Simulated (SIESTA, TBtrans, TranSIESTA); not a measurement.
# 3 layers of V in Fe(100), on the host's in-plane sites: electron transport, part 4 of 4

Aim: the magnetoresistance of 3 layers of V in Fe(100), on the host's in-plane sites. The current runs along the third cell vector; the first and last atoms are layers of the leads.

SIESTA 5.4.2, TranSIESTA 5.4.2 and TBtrans 5.4.2; LDA, numerical atomic orbitals (SZP), PseudoDojo norm-conserving files converted to PSML; Green functions with half-infinite leads (the session's first sound run).

So far, conductance (G₀): step 4 (T(E) at 0 V, case parallel) 0.447.

## 6. Self-consistent junction, 0 V, case antiparallel

This step: LDA, numerical atomic orbitals (SZP), PseudoDojo norm-conserving files converted to PSML; open system by non-equilibrium Green functions (TranSIESTA 5.4.2).

System of this step: 3 layers of V in Fe(100), on the host's in-plane sites, antiparallel. The cell holds 20 atoms: 17 Fe and 3 V. Its edges and angles: a = 2.830 Å, b = 2.830 Å, c = 29.061 Å, α = 90.0°, β = 90.0°, γ = 90.0°. Regions: left electrode layer, 6 atoms (6 Fe); scattering region, 8 atoms (5 Fe and 3 V); right electrode layer, 6 atoms (6 Fe). The structure's axis is c.

Changed here: antiparallel.

File DEV.fdf:

```
SystemLabel DEV
NumberOfAtoms 20
NumberOfSpecies 2
%block ChemicalSpeciesLabel
  1 26 Fe
  2 23 V
%endblock ChemicalSpeciesLabel
LatticeConstant 1.0 Ang
%block LatticeVectors
  2.830000 0.000000 0.000000
  0.000000 2.830000 0.000000
  0.000000 0.000000 29.061474
%endblock LatticeVectors
AtomicCoordinatesFormat Ang
%block AtomicCoordinatesAndAtomicSpecies
  0.000000 0.000000 0.707500 1
  1.415000 1.415000 2.122500 1
  0.000000 0.000000 3.537500 1
  1.415000 1.415000 4.952500 1
  0.000000 0.000000 6.367500 1
  1.415000 1.415000 7.782500 1
  0.000000 0.000000 9.197500 1
  1.415000 1.415000 10.612500 1
  0.000000 0.000000 12.154412 2
  1.415000 1.415000 13.823237 2
  0.000000 0.000000 15.492062 2
  1.415000 1.415000 17.033974 1
  0.000000 0.000000 18.448974 1
  1.415000 1.415000 19.863974 1
  0.000000 0.000000 21.278974 1
  1.415000 1.415000 22.693974 1
  0.000000 0.000000 24.108974 1
  1.415000 1.415000 25.523974 1
  0.000000 0.000000 26.938974 1
  1.415000 1.415000 28.353974 1
%endblock AtomicCoordinatesAndAtomicSpecies
%block DM.InitSpin
  1 2.50
  2 2.50
  3 2.50
  4 2.50
  5 2.50
  6 2.50
  7 2.50
  8 2.50
  12 -2.50
  13 -2.50
  14 -2.50
  15 -2.50
  16 -2.50
  17 -2.50
  18 -2.50
  19 -2.50
  20 -2.50
%endblock DM.InitSpin
XC.Functional LDA
XC.Authors PW92
PAO.BasisSize SZP
PAO.EnergyShift 0.01 Ry
PAO.SplitNorm 0.15
Mesh.Cutoff 300 Ry
ElectronicTemperature 300 K
Spin polarized
MaxSCFIterations 200
SCF.MustConverge true
SCF.DM.Tolerance 0.002
SCF.H.Tolerance 0.03 eV
TS.SCF.DM.Tolerance 0.0001
TS.SCF.H.Tolerance 2.205e-04 Ry
SCF.Mixer.Method Pulay
SCF.Mixer.Weight 0.05
SCF.Mixer.History 10
WriteMullikenPop 1
%block kgrid.MonkhorstPack
  10 0 0 0.0
  0 10 0 0.0
  0 0 2 0.0
%endblock kgrid.MonkhorstPack
%block TS.Elecs
  Left
  Right
%endblock TS.Elecs
%block TS.Elec.Left
  HS ELEC.TSHS
  DM-init bulk
  chemical-potential Left
  semi-inf-direction -A3
  electrode-position 1
  bulk true
  Eta 0.0001 eV
  Out-of-core true
  tbt.Out-of-core false
%endblock TS.Elec.Left
%block TS.Elec.Right
  HS ELECR.TSHS
  DM-init bulk
  chemical-potential Right
  semi-inf-direction +A3
  electrode-position end -1
  bulk true
  Eta 0.0001 eV
  Out-of-core true
  tbt.Out-of-core false
%endblock TS.Elec.Right
%block TS.ChemPots
  Left
  Right
%endblock TS.ChemPots
%block TS.ChemPot.Left
  mu V/2
  contour.eq
    begin
      C-Left
      T-Left
    end
%endblock TS.ChemPot.Left
%block TS.Contour.C-Left
  part circle
  from -110.0 eV + V/2 to -10 kT + V/2
  points 40
  method g-legendre
%endblock TS.Contour.C-Left
%block TS.Contour.T-Left
  part tail
  from prev to inf
  points 10
  method g-fermi
%endblock TS.Contour.T-Left
%block TS.ChemPot.Right
  mu -V/2
  contour.eq
    begin
      C-Right
      T-Right
    end
%endblock TS.ChemPot.Right
%block TS.Contour.C-Right
  part circle
  from -110.0 eV - V/2 to -10 kT - V/2
  points 40
  method g-legendre
%endblock TS.Contour.C-Right
%block TS.Contour.T-Right
  part tail
  from prev to inf
  points 10
  method g-fermi
%endblock TS.Contour.T-Right
TS.Elecs.Neglect.Principal true
TS.Contours.Eq.Pole 2.5 eV
%block TS.Contours.nEq
  neq
%endblock TS.Contours.nEq
%block TS.Contour.nEq.neq
  part line
  from -|V|/2 - 5 kT to |V|/2 + 5 kT
  delta 0.02 eV
  method mid-rule
%endblock TS.Contour.nEq.neq
Diag.ParallelOverK true
SaveElectrostaticPotential true
DM.UseSaveDM true
SolutionMethod transiesta
TS.Voltage 0 eV
TS.SCF.dQ.Converge false
TS.Contours.nEq.Eta 0.005 eV
```

The run is started by

```
OMP_NUM_THREADS=1 mpirun -n 4 siesta DEV.fdf > antiparallel.scf0.out
```

Output:

```text
[...]
initatomlists: Number of atoms, orbitals, and projectors:     20   260   360
siesta: k-grid: Number of k-points = 116
ts: Voltage                                         =    0.0000 Volts
Attempting to read DM, EDM from TSDE file... Failed...
Attempting to read DM from file... Failed...
InitMesh: MESH = 30 x 30 x 320 = 288000
[...]
iscf     Eharris(eV)        E_KS(eV)     FreeEng(eV)     dDmax    Ef(eV) dHmax(eV)
[...]
ts-scf:   24   -80388.828287   -80388.826165   -80388.826165  0.000285 -4.314522  0.002836
[...]
ts-scf:   26   -80388.824898   -80388.826542   -80388.826542  0.000097 -4.314522  0.003003
ts-q:   118.534    95.533     0.477    95.533     0.471  0.150E-01 -0.193E+01
ts-scf:   27   -80388.822663   -80388.824594   -80388.824594  0.000058 -4.314522  0.000698
[...]
SCF Convergence by DM+H criterion
max |DM_out - DM_in|         :     0.0000580504
max |H_out - H_in|      (eV) :     0.0006984865
     Q(TS) - Q(dev)          :     0.0150000103
SCF cycle converged after 27 iterations
Total charge                  [Q]  :    154.54251    156.47249    311.01500
Excess charge                [dQ]  :  1.50000E-02
siesta:         Total =  -63929.274817
siesta:         Fermi =      -4.314522
Job completed
```

Run time: 6.2 min. Hardware: 4 MPI ranks of Arm Neoverse V2, shared host; peak memory 0.96 GiB.

Numbers from this step:

```
orbitals                         : 260
excess charge of the open region : 0.015 e
```

The open region is not held to a fixed charge; it ends 0.015 electron over neutrality, which is small.

## 7. T(E) at 0 V, case antiparallel

This step: LDA, numerical atomic orbitals (SZP), PseudoDojo norm-conserving files converted to PSML; open system by non-equilibrium Green functions (TBtrans 5.4.2).

File TBT.fdf:

```
TS.Voltage 0 eV
%block TBT.k
  18 0 0 0.0
  0 18 0 0.0
  0 0 1 0.0
%endblock TBT.k
%block TBT.Contour.line
  from -1.02 eV to 1.02 eV
  delta 0.04 eV
  method mid-rule
%endblock TBT.Contour.line
TBT.T.Bulk true
TBT.DOS.Gf true
TBT.T.Eig 0
TBT.Elecs.Eta 0.0001 eV
%include DEV.fdf
```

The run is started by

```
OMP_NUM_THREADS=1 mpirun -n 4 tbtrans TBT.fdf > antiparallel.tbt0.out
```

Output:

```text
[set-up: chosen lines alone; mixer, timer, moment and ruler lines and repeats of a warning are left out throughout]
                           *  WELCOME TO TBtrans  *
reinit: Reading from file TBT.fdf
reinit: System Label: DEV
tbt: Number of transport k-points = 164
tbt: Electronic temperature (reference)             =  300.0000 K
tbt: No applied bias
tbt:           >> Electrodes <<
tbt: >> Left
tbt:   Chemical shift                               =    0.000000 eV
tbt:   Electronic temperature                       =  300.000000 K
[...]
Left principal cell is perfect!
 Right principal cell is perfect!
Region (8): [A]-device
  [ 7 -- 14 ]
  [ 1 -- 6 ]
  [ 7 -- 10 ]
  [ 15 -- 20 ]
  [ 11 -- 14 ]
Region (3): [TRI] device region
tbt: [memory] sum of electrode and sparse: 6.411 MB
tbt: Estimated file size of DEV.TBT_UP.nc: 8.401 MB
[...]
Currents (ensure entire Fermi function window):
Left -> Right, V [V] / I [A]:  0.00000     V /  0.00000     A
Left -> Right, V [V] / P [W]:  0.00000     V /  0.00000     W
[...]
tbt: Estimated file size of DEV.TBT_DN.nc: 8.401 MB
[...]
Currents (ensure entire Fermi function window):
Left -> Right, V [V] / I [A]:  0.00000     V /  0.00000     A
Left -> Right, V [V] / P [W]:  0.00000     V /  0.00000     W
```

The job ended after 2.9 min (4 MPI ranks; peak memory 0.27 GiB).

Numbers from this step:

| Quantity | Value |
| --- | --- |
| transmission of spin up | 0.1831 |
| transmission of spin down | 0.1823 |
| conductance | 0.1926 G₀ |
| conductance per area | 1.86e14 S/m² |

Each spin. Table of transmission by energy, zero at the Fermi level:

```csv
energy (eV),up,down
-1.000,0.564,0.570
-0.960,0.591,0.600
-0.800,0.343,0.361
-0.680,0.471,0.450
-0.600,0.437,0.437
-0.400,0.355,0.349
-0.200,0.252,0.246
0.000,0.183,0.182
0.200,0.179,0.177
0.400,0.181,0.182
0.600,0.276,0.274
0.800,0.402,0.398
0.960,0.454,0.454
1.000,0.439,0.434
```

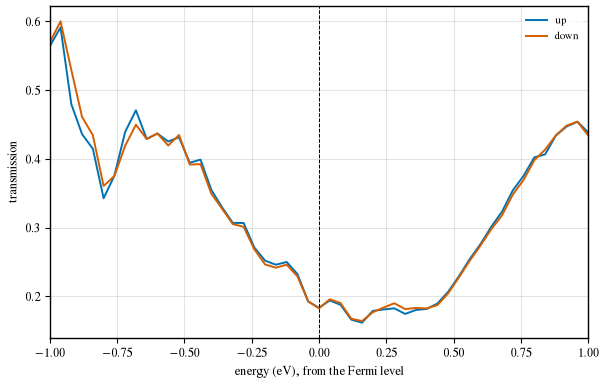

Transmission against energy.

The conductance is 0.193 G0, 0.43 times that of the case parallel. Per area that is a resistance of 0.00537 Ω µm².

## 8. Magnetoresistance

This step: magnetoresistance from the two alignments (SIESTA post-processed).

The two alignments give the magnetoresistance, (G parallel − G antiparallel) / G antiparallel.

This step gave:

```yaml
conductance_parallel: 0.4475 G₀
conductance_antiparallel: 0.1926 G₀
magnetoresistance: 132.4 %
```

## 9. Outcome

```yaml
conductance_parallel: 0.447 G₀
conductance_antiparallel: 0.193 G₀
magnetoresistance: 132 %
```

Turning one lead's moments takes the conductance from 0.447 to 0.193 G0, a magnetoresistance of (0.4475 − 0.1926) / 0.1926 = 132 %. In the case parallel the junction passes 32 % of what the lead's channels allow. Its spin polarisation (up − down)/(up + down) at the Fermi level is 22 %, and it runs from 10 to 24 % within 0.08 eV. The geometry stands as built, unrelaxed; at zero bias the first case bears forces up to 0.85 eV/Å on atoms away from the electrode layers. In the case antiparallel T(E), summed over spins, doesn't run one way near the Fermi level; it lies from 0.37 to 0.46 within 0.08 eV. The transverse mesh and the energy step were not refined, so the conductance is not shown to be converged. TranSIESTA warns that the electrodes have fewer than the 20 k-points along the current that it recommends. The film keeps the host's in-plane lattice and layer stacking, a strained phase that need not be stable. Moments are collinear throughout. Of the session's 8 records, 1 is not shown: repeated electrode runs and relaxations, cycles of the same form as earlier ones, some side tests of settings, or summaries that rest on unsound runs.

[Logs are printed without paths, hosts, clocks, repeated set-up lines and the standing remarks that a program may print on its own settings, such as how far it seeks lower states.]

[Hosts, paths, dates, database ids (printed as entryN), source tags and the programs' standing remarks are cut or masked in the printed files.]

[The hand estimate by Mott's formula is printed only where it lies within 25 % of the full integral.]
